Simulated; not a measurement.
# SmO5: what a guessed cell relaxes into, part 3 of 4

The task: take a trial cell of SmO5 to zero force and stress.

DFT PBE, scalar-relativistic, plane waves, PAW; 4f electrons in the core of a trivalent norm-conserving potential.

## Step 4: Full relaxation

The end of the coarse run is made exact in the group found at a tolerance of 0.06 Å and reduced to its primitive cell.

File input.yaml:

```yaml
crystal:
  lattice:
    - [3.9120332238, 0.0, 0.0]
    - [-1.9560166119, 3.3879201523, 0.0]
    - [0.0, 0.0, 5.8230092323]
  atoms:
    - { symbol: Sm, position: [0.0, 0.0, 0.0] }
    - { symbol: O, position: [0.3333333333, 0.6666666667, 0.0] }
    - { symbol: O, position: [0.6666666667, 0.3333333333, 0.0] }
    - { symbol: O, position: [0.5, 0.0, 0.5] }
    - { symbol: O, position: [0.5, 0.5, 0.5] }
    - { symbol: O, position: [0.0, 0.5, 0.5] }
basis:
  ecutwfc: 690
kpoints:
  mp_grid: { grid: [12, 12, 6] }
hamiltonian:
  xc: pbe
  pseudopotentials:
    kind: paw
    paw: { Sm: "pseudopotentials/pbe/nc/lanthanide_3plus/Sm.nc.paw" }
scf:
  occupations: { method: gaussian, width: 0.1 }
output:
  forces: true
  stress: true
  eigenvalues: true
  write_density: true
  write_potential: true
  elf: true
  volumetric_format: npy
relax:
  adjacent_minimum: "off"
  f_tol: 0.01
  max_steps: 80
  cell: { stress_tol: 0.05 }
```

Command:

```console
$ dft run input.yaml --threads 1 --pin off --max-ram 2560MiB --backend cpu --events-out ev --progress --plain --runs-dir out
```

Output:

```text
Warning: RAYON_NUM_THREADS=1 ignored (pool sized by the plan → 1); use --threads N
Sm: read from a norm-conserving record beside PAW files; such a site has no one-centre terms, and under a hybrid no exact exchange with its core (scaled_semilocal), whatever hamiltonian.pseudopotentials.frozen_core_exchange says
[... 9 set-up lines as earlier in the session ...]
Crystal: 6 atoms, lattice volume = 77.176 Å³
Basis set: ecut = 690 eV, 3175 PW (Γ), exchange–correlation on 72×72×100 points (8 copies of the dense FFT grid, shifted against one another)
Bands: 27, of which v1, the nominal top of the filled ones, is band 21 counted from 1 (20 counted from 0)
[... 1 set-up line as earlier in the session ...]
Space group: P6/mmm (ITA 191), of the structure as read, at distance tolerance 4.3e-5 Å
k-points: 76 of 864
[... 4 set-up lines as earlier in the session ...]
Initial density: superposition of atomic densities (chi_scale 0.1, normalization cell, long waves kept (reshape's long-wave potential 0.19 eV rms))
[... 2 set-up lines as earlier in the session ...]
SCF iter   1: F=—  HF=-3933.932367 eV  |F-HF|=—  |Δ(HF+E_count)|=         —  Δρ=2.42e-1  dr2=1.22e2  ethr=3.10e-3  ⟨swp⟩=6.1  Hψ=9554  notcnv=0
preconditioner: auto → Kerker (q_TF=auto, 2.455 Å⁻¹)  [metal: Δε(μ)=0.001 eV  Ē_g=10.813 eV  σ=0.100 eV  W_gap=0.00  n_scr=22 (ndim 8)  ℏωp=24.2 eV  f_vac=0.000  D(μ)=3.92/eV (n_scr^D=34)]
SCF iter   2: F=—  HF=-3924.144555 eV  |F-HF|=—  |Δ(HF+E_count)|=    9.79e0  Δρ=1.27e-1  dr2=4.21e1  ethr=3.10e-3  ⟨swp⟩=3.0  Hψ=4770  notcnv=0  defer=89
SCF iter   3: F=—  HF=-3917.197990 eV  |F-HF|=—  |Δ(HF+E_count)|=    6.95e0  Δρ=9.37e-2  dr2=5.13e0  ethr=3.10e-3  ⟨swp⟩=3.1  Hψ=5193  notcnv=0  defer=90
SCF iter   4: F=—  HF=-3916.045344 eV  |F-HF|=—  |Δ(HF+E_count)|=    1.15e0  Δρ=6.32e-2  dr2=8.63e0  ethr=3.10e-3  ⟨swp⟩=3.0  Hψ=5014  notcnv=0  defer=103
SCF iter   5: F=—  HF=-3916.807961 eV  |F-HF|=—  |Δ(HF+E_count)|=   7.63e-1  Δρ=1.02e-1  dr2=1.51e1  ethr=3.10e-3  ⟨swp⟩=2.7  Hψ=3522  notcnv=0  defer=98
SCF iter   6: F=—  HF=-3915.887986 eV  |F-HF|=—  |Δ(HF+E_count)|=   9.20e-1  Δρ=5.17e-2  dr2=4.82e0  ethr=3.10e-3  ⟨swp⟩=2.6  Hψ=3888  notcnv=0  defer=102
SCF iter   7: F=—  HF=-3915.786281 eV  |F-HF|=—  |Δ(HF+E_count)|=   1.02e-1  Δρ=3.80e-2  dr2=2.48e0  ethr=3.10e-3  ⟨swp⟩=1.3  Hψ=2667  notcnv=0  defer=79
SCF iter   8: F=—  HF=-3915.709411 eV  |F-HF|=—  |Δ(HF+E_count)|=   7.69e-2  Δρ=2.23e-2  dr2=8.89e-1  ethr=3.10e-3  ⟨swp⟩=1.3  Hψ=1991  notcnv=0  defer=79
SCF iter   9: F=—  HF=-3915.684609 eV  |F-HF|=—  |Δ(HF+E_count)|=   2.48e-2  Δρ=1.12e-2  dr2=1.30e-1  ethr=2.17e-3  ⟨swp⟩=1.7  Hψ=2094  notcnv=0  defer=79
SCF iter  10: F=—  HF=-3915.676164 eV  |F-HF|=—  |Δ(HF+E_count)|=   8.44e-3  Δρ=3.23e-3  dr2=4.97e-3  ethr=3.16e-4  ⟨swp⟩=1.8  Hψ=2721  notcnv=0  defer=88
SCF iter  11: F=—  HF=-3915.676513 eV  |F-HF|=—  |Δ(HF+E_count)|=   3.49e-4  Δρ=4.27e-3  dr2=3.32e-2  ethr=1.21e-5  ⟨swp⟩=1.9  Hψ=2297  notcnv=0  defer=87
SCF iter  12: F=—  HF=-3915.676629 eV  |F-HF|=—  |Δ(HF+E_count)|=   1.16e-4  Δρ=4.70e-3  dr2=4.00e-2  ethr=1.21e-5  ⟨swp⟩=1.2  Hψ=1976  notcnv=0  defer=87
SCF iter  13: F=—  HF=-3915.675903 eV  |F-HF|=—  |Δ(HF+E_count)|=   7.27e-4  Δρ=2.38e-3  dr2=1.05e-2  ethr=1.21e-5  ⟨swp⟩=1.2  Hψ=1969  notcnv=0  defer=87
SCF iter  14: F=—  HF=-3915.675650 eV  |F-HF|=—  |Δ(HF+E_count)|=   2.53e-4  Δρ=5.64e-4  dr2=5.99e-4  ethr=1.21e-5  ⟨swp⟩=1.4  Hψ=1988  notcnv=0  defer=87
SCF iter  15: F=—  HF=-3915.675629 eV  |F-HF|=—  |Δ(HF+E_count)|=   2.06e-5  Δρ=6.42e-5  dr2=6.53e-6  ethr=1.46e-6  ⟨swp⟩=1.8  Hψ=2099  notcnv=0  defer=87
SCF iter  16: F=—  HF=-3915.675820 eV  |F-HF|=—  |Δ(HF+E_count)|=   1.91e-4  Δρ=3.87e-6  dr2=3.03e-8  ethr=2.44e-10  ⟨swp⟩=13.6  Hψ=16894  notcnv=0
SCF iter  17: F=-3915.675820 eV  HF=-3915.675820 eV  |F-HF|=6.71e-10  |Δ(HF+E_count)|=   2.08e-9  Δρ=1.26e-6  dr2=1.21e-9  ethr=7.39e-11  ⟨swp⟩=6.4  Hψ=12701  notcnv=0
SCF 1 converged in 17 iterations: F = -3915.675820 eV  dr2 = 1.21e-9
relax step   1: F+E_penalty+E_count = -3915.67582027 eV  Δ(F+E_penalty+E_count) = +0.000e0 eV  max|allowed force component| = 1.850e-17 eV/Å  Δτ_max = 0.0000 Å  P = +0.375 GPa  Ω = 77.176 Å³  (17 SCF iters, dr2 threshold 1.00e-7 eV, accepted)
Crystal: 6 atoms, lattice volume = 77.116 Å³
[... 2 set-up lines as earlier in the session ...]
iter 1 solved again at ethr=1.97e-5 eV; its pass at ethr=3.10e-3 eV (dr2=8.09e-3 eV) is discarded
SCF iter   1: F=—  HF=-3915.676474 eV  |F-HF|=—  |Δ(HF+E_count)|=         —  Δρ=2.22e-3  dr2=8.08e-3  ethr=1.97e-5  ⟨swp⟩=1.9  Hψ=11236  notcnv=0
preconditioner: auto → LDOS  [metal: Δε(μ)=0.001 eV  Ē_g=12.022 eV  σ=0.100 eV  W_gap=0.00  n_scr=22 (ndim 8)  ℏωp=26.4 eV  f_vac=0.036  D(μ)=12.35/eV (n_scr^D=206)  β→1.0]
SCF iter   2: F=—  HF=-3915.676217 eV  |F-HF|=—  |Δ(HF+E_count)|=   2.58e-4  Δρ=3.93e-4  dr2=5.27e-5  ethr=1.97e-5  ⟨swp⟩=1.0  Hψ=2055  notcnv=0
SCF iter   3: F=—  HF=-3915.676396 eV  |F-HF|=—  |Δ(HF+E_count)|=   1.80e-4  Δρ=3.81e-4  dr2=9.11e-5  ethr=1.46e-9  ⟨swp⟩=14.1  Hψ=21969  notcnv=0
SCF iter   4: F=—  HF=-3915.676390 eV  |F-HF|=—  |Δ(HF+E_count)|=   6.38e-6  Δρ=6.75e-5  dr2=1.91e-6  ethr=1.28e-7  ⟨swp⟩=1.0  Hψ=2052  notcnv=0
SCF iter   5: F=-3915.676390 eV  HF=-3915.676390 eV  |F-HF|=9.37e-8  |Δ(HF+E_count)|=   3.66e-7  Δρ=1.26e-5  dr2=1.48e-7  ethr=1.46e-9  ⟨swp⟩=10.2  Hψ=15778  notcnv=0
SCF 2 converged in 5 iterations: F = -3915.676390 eV  dr2 = 1.48e-7
relax step   2: F+E_penalty+E_count = -3915.67638957 eV  Δ(F+E_penalty+E_count) = -5.693e-4 eV  max|allowed force component| = 2.776e-17 eV/Å  Δτ_max = 0.0000 Å  P = +0.077 GPa  Ω = 77.116 Å³  energy of the carried Pulay correction = +5.693e-7 eV  (5 SCF iters, dr2 threshold 6.00e-7 eV, accepted)
Crystal: 6 atoms, lattice volume = 77.067 Å³
iter 1 solved again at ethr=3.82e-7 eV; its pass at ethr=3.10e-3 eV (dr2=1.57e-4 eV) is discarded
SCF iter   1: F=—  HF=-3915.676270 eV  |F-HF|=—  |Δ(HF+E_count)|=         —  Δρ=3.74e-4  dr2=1.53e-4  ethr=3.82e-7  ⟨swp⟩=2.6  Hψ=11280  notcnv=0
preconditioner: auto → LDOS  [metal: Δε(μ)=0.002 eV  Ē_g=12.020 eV  σ=0.100 eV  W_gap=0.01  n_scr=22 (ndim 8)  ℏωp=26.4 eV  f_vac=0.036  D(μ)=12.61/eV (n_scr^D=220)  β→1.0]
SCF iter   2: F=—  HF=-3915.676259 eV  |F-HF|=—  |Δ(HF+E_count)|=   1.03e-5  Δρ=7.65e-5  dr2=4.22e-6  ethr=3.74e-7  ⟨swp⟩=2.4  Hψ=3192  notcnv=0
SCF iter   3: F=—  HF=-3915.676425 eV  |F-HF|=—  |Δ(HF+E_count)|=   1.66e-4  Δρ=6.72e-5  dr2=1.91e-6  ethr=1.03e-8  ⟨swp⟩=2.8  Hψ=3584  notcnv=0
SCF iter   4: F=—  HF=-3915.676425 eV  |F-HF|=—  |Δ(HF+E_count)|=   2.63e-7  Δρ=1.35e-5  dr2=9.60e-8  ethr=4.66e-9  ⟨swp⟩=1.2  Hψ=2071  notcnv=0
SCF iter   5: F=-3915.676425 eV  HF=-3915.676425 eV  |F-HF|=2.20e-8  |Δ(HF+E_count)|=   1.47e-8  Δρ=5.11e-6  dr2=2.75e-8  ethr=1.12e-10  ⟨swp⟩=8.8  Hψ=13355  notcnv=0
SCF 3 converged in 5 iterations: F = -3915.676425 eV  dr2 = 2.75e-8
relax step   3: F+E_penalty+E_count = -3915.67642482 eV  Δ(F+E_penalty+E_count) = -3.525e-5 eV  max|allowed force component| = 1.542e-17 eV/Å  Δτ_max = 0.0000 Å  P = +0.002 GPa  Ω = 77.067 Å³  energy of the carried Pulay correction = +1.864e-6 eV  (5 SCF iters, dr2 threshold 4.60e-8 eV, accepted)
Initial wavefunctions: pseudopotential atomic-orbital guess (no wavefunctions were taken with the density)
iter 1 solved again at ethr=4.18e-8 eV; its pass at ethr=3.10e-3 eV (dr2=1.71e-5 eV) is discarded
SCF iter   1: F=—  HF=-3915.676225 eV  |F-HF|=—  |Δ(HF+E_count)|=         —  Δρ=3.62e-5  dr2=2.93e-8  ethr=4.18e-8  ⟨swp⟩=4.8  Hψ=16014  notcnv=0
preconditioner: auto → LDOS  [metal: Δε(μ)=0.002 eV  Ē_g=12.019 eV  σ=0.100 eV  W_gap=0.01  n_scr=22 (ndim 8)  ℏωp=26.4 eV  f_vac=0.037  D(μ)=12.66/eV (n_scr^D=220)  β→1.0]
SCF iter   2: F=—  HF=-3915.676424 eV  |F-HF|=—  |Δ(HF+E_count)|=   1.99e-4  Δρ=6.89e-6  dr2=1.01e-8  ethr=7.15e-11  ⟨swp⟩=3.0  Hψ=4345  notcnv=0
SCF iter   3: F=—  HF=-3915.676424 eV  |F-HF|=—  |Δ(HF+E_count)|=   3.24e-8  Δρ=3.68e-6  dr2=1.13e-8  ethr=2.47e-11  ⟨swp⟩=1.8  Hψ=2666  notcnv=0
SCF iter   4: F=—  HF=-3915.676424 eV  |F-HF|=—  |Δ(HF+E_count)|=   2.16e-8  Δρ=2.60e-6  dr2=4.49e-9  ethr=2.47e-11  ⟨swp⟩=1.0  Hψ=2055  notcnv=0
SCF iter   5: F=—  HF=-3915.676424 eV  |F-HF|=—  |Δ(HF+E_count)|=   9.53e-9  Δρ=5.42e-7  dr2=2.34e-10  ethr=1.09e-11  ⟨swp⟩=1.3  Hψ=2086  notcnv=0
SCF iter   6: F=-3915.676424 eV  HF=-3915.676424 eV  |F-HF|=7.64e-11  |Δ(HF+E_count)|=  1.64e-11  Δρ=8.22e-8  dr2=2.45e-12  ethr=1.00e-12  ⟨swp⟩=6.0  Hψ=11037  notcnv=0
SCF 4 converged in 6 iterations: F = -3915.676424 eV  dr2 = 2.45e-12
relax step   4: F+E_penalty+E_count = -3915.67642423 eV  Δ(F+E_penalty+E_count) = +5.842e-7 eV  max|allowed force component| = 3.238e-17 eV/Å  Δτ_max = 0.0000 Å  P = +0.003 GPa  Ω = 77.067 Å³  stress off target by 3.42e-3 GPa  SCF on the basis re-selected at this cell (its energy is not comparable with the rows above)  (6 SCF iters)
basis re-selected at this cell: Δ(F+E_penalty+E_count) = +5.842e-7 eV, ΔP = +0.000 GPa vs the last step (what re-selecting the basis moved, of the pressure what is left beyond the Pulay correction that the steps carried, after the strain that the cell walked since its last selection, with what the two solves' SCF thresholds leave and, on support functions, any second-order correction that the steps lacked; it is no measure of the basis error at this ecutwfc). This SCF's stress stands 3.42e-3 GPa from its target on what of the cell is left free (relax.cell.stress_tol is 5.00e-2 GPa) and its largest allowed force component is 3.24e-17 eV/Å (relax.f_tol is 1.00e-2 eV/Å): within both
SCF converged after 6 iterations
Free energy (F): -3915.676424 eV
Harris-Foulkes:  -3915.676424 eV  (|F-HF|=7.64e-11)
Internal energy: -3915.613145 eV  (E = F + TS)
E sigma→0 (E₀):  -3915.644785 eV
Entropy (-TS):   -0.063279 eV (-10.547 meV/atom)
Fermi energy:    5.362701 eV
--- Per-component energies (eV) ---
  E_band       = -184.208324
  E_kinetic    = 1107.663041
  E_local      = -2209.479786  (includes V_loc(G=0)·N_el)
  E_nonlocal   = 276.599746
  E_hartree    = 729.131486
  E_xc         = -633.722269
  E_vxc        = -648.164383  (∫ρ·V_xc dr)
  E_paw        = -782.428740  (= ΣΔE_a)
  E_vpaw       = -169.091170  (= ΣTr[D̂ρ^β])
  E_aug_tail   = 0.001213  (compensation charges beyond the density's cutoff)
  E_ewald      = -2403.377836
  E_smearing   = -0.063279  (= −TS)
  E_closure    = -0.000000  (closes the sum)
  Σ components = -3915.676424   (vs F -3915.676424, Δ=0.00e0)
--- Forces (eV/Å), atoms counted from 1 ---
  atom   1  Sm     0.00000000     0.00000000     0.00000000
  atom   2  O     -0.00000000     0.00000000     0.00000000
  atom   3  O     -0.00000000    -0.00000000    -0.00000000
  atom   4  O     -0.00000000     0.00000000     0.00000000
  atom   5  O     -0.00000000    -0.00000000    -0.00000000
  atom   6  O     -0.00000000     0.00000000     0.00000000
  max |Σ_I F_I| component: 1.16e-17 eV/Å
--- Stress (GPa, compression-positive) ---
        0.003421      -0.000000       0.000000
       -0.000000       0.003421       0.000000
        0.000000       0.000000       0.001653
  P = ⅓ Tr σ = 0.0028 GPa (0.028 kbar)
--- Band table (eV; the first three rows and the last of 76) ---
  k-point 0: bands = ["-33.4814", "-14.2962", "-13.0244", "-12.8403", "-12.8403", "-12.3419", "-9.8226", "-9.3489", "-9.3489", "-1.5695", "0.2813", "0.2813", "1.2921", "1.3842", "1.3842", "3.9769", "5.2591", "5.3563", "5.3563", "6.2283", "6.2283", "7.7858", "8.8031", "8.8031", "9.6908", "11.4326", "11.4326"]
  k-point 1: bands = ["-33.4814", "-14.3032", "-13.0117", "-12.8402", "-12.8402", "-12.3467", "-9.8224", "-9.3487", "-9.3487", "-1.5722", "0.2767", "0.2767", "1.3684", "1.3808", "1.3808", "3.7965", "5.2679", "5.3678", "5.3678", "6.2279", "6.2279", "7.7858", "8.8022", "8.8022", "9.9805", "11.4717", "11.4717"]
  k-point 2: bands = ["-33.4814", "-14.3168", "-12.9863", "-12.8401", "-12.8401", "-12.3568", "-9.8220", "-9.3484", "-9.3484", "-1.5775", "0.2677", "0.2677", "1.3741", "1.3741", "1.5533", "3.4217", "5.2856", "5.3909", "5.3909", "6.2270", "6.2270", "7.7858", "8.8004", "8.8004", "10.6568", "11.5517", "11.5517"]
  k-point 75: bands = ["-33.4213", "-14.4818", "-14.4818", "-12.9508", "-12.3902", "-12.3902", "-9.6792", "-9.3468", "-9.3468", "0.7907", "2.2873", "2.2873", "2.3860", "3.3916", "3.3916", "3.5710", "3.5710", "4.2308", "4.2308", "5.1312", "5.9160", "5.9475", "5.9475", "7.2782", "11.1388", "11.9419", "11.9419"]
--- Relaxed structure (3 steps of the walk, 3 accepted, 1 SCFs on fresh bases) ---
  F+E_penalty+E_count = -3915.67642423 eV   max|allowed force component| = 3.238e-17 eV/Å   (the final SCF, on the basis selected at the relaxed cell)
  cell:  # Å, volume = 77.0673 Å³
    - [3.9180477411937193, 0.0, 0.0]
    - [-1.9590238705968597, 3.3931288771139982, 0.0]
    - [0.0, 0.0, 5.796953166203911]
  atoms:
    - { symbol: Sm, position: [5.427987507116172e-35, 3.454242954037193e-35, 0.0] }
    - { symbol: O, position: [0.3333333333333333, 0.6666666666666667, 0.0] }
    - { symbol: O, position: [0.6666666666666667, 0.3333333333333333, 0.0] }
    - { symbol: O, position: [0.5, 1.559343962108219e-35, 0.5000000000000001] }
    - { symbol: O, position: [0.5, 0.5, 0.5000000000000001] }
    - { symbol: O, position: [0.0, 0.5, 0.5000000000000001] }
```

Wall time 2 min (1 thread of Arm Neoverse V1, shared host); peak memory 0.52 GiB.

Step by step:

| step | E - E(step 1) (eV/cell) | largest force component (eV/Å) | pressure (GPa) | volume (Å³) |
| --- | --- | --- | --- | --- |
| 1 | 0.0000 | 0.0000 | 0.38 | 77.18 |
| 2 | -0.0006 | 0.0000 | 0.08 | 77.12 |
| 3 | -0.0006 | 0.0000 | 0.00 | 77.07 |
| 4 | -0.0006 | 0.0000 | 0.00 | 77.07 |

Step 1 is the start. Step 4 repeats the geometry before it on a plane-wave basis chosen anew for that cell, so its energy need not be comparable with the rows above.

|  | before | after | change |
| --- | --- | --- | --- |
| a (Å) | 3.912 | 3.918 | +0.2 % |
| b (Å) | 3.912 | 3.918 | +0.2 % |
| c (Å) | 5.823 | 5.797 | -0.4 % |
| volume (Å³/atom) | 12.86 | 12.84 | -0.1 % |
| shortest distance (Å) | 1.956 | 1.959 | +0.2 % |
| space group (0.01 Å) | P6/mmm | P6/mmm | same |

The run keeps the 24 symmetry operations of the start, so it could not have lowered the symmetry.

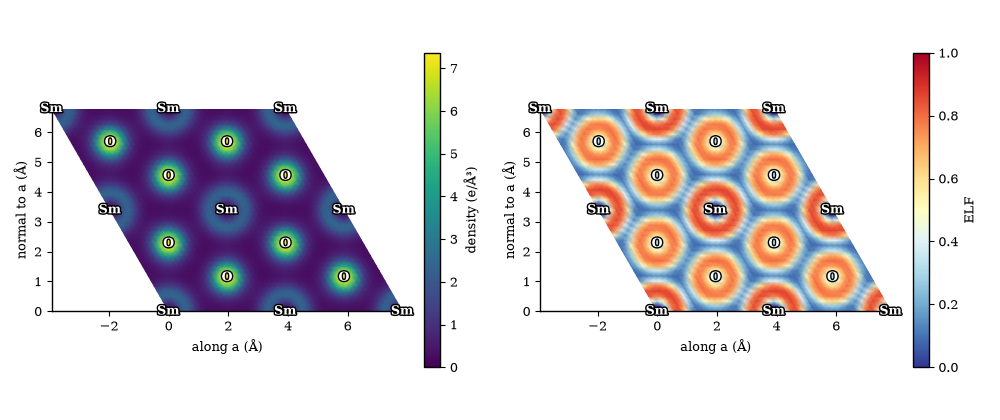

Density (left) and ELF (right) in a lattice plane of the grid's cell (edges 3.92 and 3.92 Å, at 0.000 of the third edge), which holds Sm and O. Only atoms in the plane are labelled. Both are smooth fields of the valence electrons: close to the nuclei they are not physical.

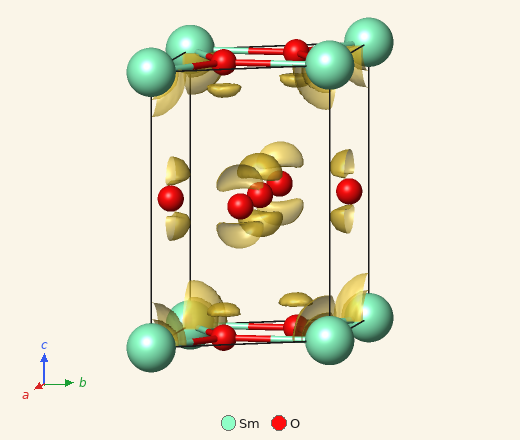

Surface of ELF = 0.85, drawn in one cell.

The highest ELF values outside the cores: 0.92 beside O, off the lines to its neighbours, 0.7 Å from O.

## Step 5: Changed: ecutwfc 33.1 Ry, mixing.algorithm msr1, mixing.beta 0.9

File input.yaml:

```yaml
crystal:
  lattice:
    - [3.9180477412, 0.0, 0.0]
    - [-1.9590238706, 3.3931288771, 0.0]
    - [0.0, 0.0, 5.7969531662]
  atoms:
    - { symbol: Sm, position: [0.0, 0.0, 0.0] }
    - { symbol: O, position: [0.3333333333, 0.6666666667, 0.0] }
    - { symbol: O, position: [0.6666666667, 0.3333333333, 0.0] }
    - { symbol: O, position: [0.5, 0.0, 0.5] }
    - { symbol: O, position: [0.5, 0.5, 0.5] }
    - { symbol: O, position: [0.0, 0.5, 0.5] }
basis:
  ecutwfc: "33.1 Ry"
kpoints:
  mp_grid: { grid: [12, 12, 6] }
hamiltonian:
  xc: pbe
  pseudopotentials:
    kind: paw
    paw: { Sm: "pseudopotentials/pbe/nc/lanthanide_3plus/Sm.nc.paw" }
scf:
  occupations: { method: gaussian, width: 0.1 }
  mixing: { algorithm: msr1, beta: 0.9 }
output:
  forces: true
  eigenvalues: true
  stress: true
```

Command:

```console
$ dft run input.yaml --threads 1 --pin off --max-ram 2560MiB --backend cpu --events-out ev --progress --plain --runs-dir out
```

Output (excerpt; [...] marks lines left out):

```text
Warning: basis.ecutwfc = 450.3484423711014 eV is below the records' recommended 680.284656 eV, and the density's cutoff is lower with it unless basis.ecutrho_ratio is high enough to keep the records' density cutoff: compare with a run at a higher cutoff
Warning: RAYON_NUM_THREADS=1 ignored (pool sized by the plan → 1); use --threads N
Sm: read from a norm-conserving record beside PAW files; such a site has no one-centre terms, and under a hybrid no exact exchange with its core (scaled_semilocal), whatever hamiltonian.pseudopotentials.frozen_core_exchange says
[...]
[... 1 set-up line as earlier in the session ...]
[...]
--- Forces (eV/Å), atoms counted from 1 ---
  atom   1  Sm     0.00000000     0.00000000     0.00000000
  atom   2  O      0.00000000     0.00000000     0.00000000
  atom   3  O     -0.00000000    -0.00000000     0.00000000
  atom   4  O      0.00000000    -0.00000000     0.00000000
  atom   5  O      0.00000000     0.00000000     0.00000000
  atom   6  O      0.00000000     0.00000000     0.00000000
[...]
--- Stress (GPa, compression-positive) ---
        0.090200       0.000000       0.000000
        0.000000       0.090200       0.000000
        0.000000       0.000000      -0.008456
  P = ⅓ Tr σ = 0.0573 GPa (0.573 kbar)
--- Band table (eV; the first three rows and the last of 76) ---
[... band rows left out ...]
[...]
```

It took 20 s on 1 thread of Arm Neoverse V1, shared host; peak memory 0.37 GiB.

```
    run     ending   energy change  pressure (GPa)  gap (eV)  force (eV/Å)  cycles   time
 step 4  converged               0             0.0      0.00          0.00       -  2 min
variant  converged  +34.1 meV/atom             0.1      0.00          0.00      19   20 s
```

Changing the cutoff and mixing moves the energy by +34.1 meV/atom. Mixing only sets the path, so the shift comes from the other change. The lower cutoff gives the higher energy: the smaller basis describes the state less well. The log warns that the cutoff is under what these potentials recommend, so the shift is basis error. The variant is not converged in its settings.

## Step 6: Second relaxation, mesh chosen anew

input.yaml, as its differences from that of step 4:

```diff
@@ -2,5 +2,5 @@
   lattice:
-    - [3.9120332238, 0.0, 0.0]
-    - [-1.9560166119, 3.3879201523, 0.0]
-    - [0.0, 0.0, 5.8230092323]
+    - [3.9180477412, 0.0, 0.0]
+    - [-1.9590238706, 3.3931288771, 0.0]
+    - [0.0, 0.0, 5.7969531662]
   atoms:
@@ -15,3 +15,3 @@
 kpoints:
-  mp_grid: { grid: [12, 12, 6] }
+  mp_grid: { grid: [12, 12, 8] }
 hamiltonian:
@@ -27,6 +27,2 @@
   eigenvalues: true
-  write_density: true
-  write_potential: true
-  elf: true
-  volumetric_format: npy
 relax:
```

Command:

```console
$ dft run input.yaml --threads 1 --pin off --max-ram 2560MiB --backend cpu --events-out ev --progress --plain --runs-dir out
```

Output (excerpt; [...] marks lines left out):

```text
Warning: RAYON_NUM_THREADS=1 ignored (pool sized by the plan → 1); use --threads N
Sm: read from a norm-conserving record beside PAW files; such a site has no one-centre terms, and under a hybrid no exact exchange with its core (scaled_semilocal), whatever hamiltonian.pseudopotentials.frozen_core_exchange says
[...]
[... 2 set-up lines as earlier in the session ...]
[...]
  cell:  # Å, volume = 77.0673 Å³
    - [3.918047741188778, 0.0, 0.0]
    - [-1.959023870594389, 3.393128877109719, 0.0]
    - [0.0, 0.0, 5.7969531662]
  atoms:
    - { symbol: Sm, position: [0.0, 0.0, 0.0] }
    - { symbol: O, position: [0.3333333333333333, 0.6666666666666667, 0.0] }
    - { symbol: O, position: [0.6666666666666666, 0.3333333333333333, 0.0] }
    - { symbol: O, position: [0.5, 0.0, 0.5] }
    - { symbol: O, position: [0.5, 0.5, 0.5] }
    - { symbol: O, position: [0.0, 0.5, 0.5] }
```

It took 76 s on 1 thread of Arm Neoverse V1, shared host; peak memory 0.56 GiB.

Step by step:

| step | E - E(step 1) (eV/cell) | largest force component (eV/Å) | pressure (GPa) | volume (Å³) |
| --- | --- | --- | --- | --- |
| 1 | 0.0000 | 0.0000 | 0.00 | 77.07 |
| 2 | 0.0000 | 0.0000 | 0.00 | 77.07 |

Step 1 is the start. Step 2 repeats the geometry before it on a plane-wave basis chosen anew for that cell, so its energy need not be comparable with the rows above.

|  | before | after | change |
| --- | --- | --- | --- |
| a (Å) | 3.918 | 3.918 | 0.0 % |
| b (Å) | 3.918 | 3.918 | 0.0 % |
| c (Å) | 5.797 | 5.797 | 0.0 % |
| volume (Å³/atom) | 12.84 | 12.84 | 0.0 % |
| shortest distance (Å) | 1.959 | 1.959 | 0.0 % |
| space group (0.01 Å) | P6/mmm | P6/mmm | same |

The run keeps the 24 symmetry operations of the start, so it could not have lowered the symmetry.

[end of part 3 of 4]
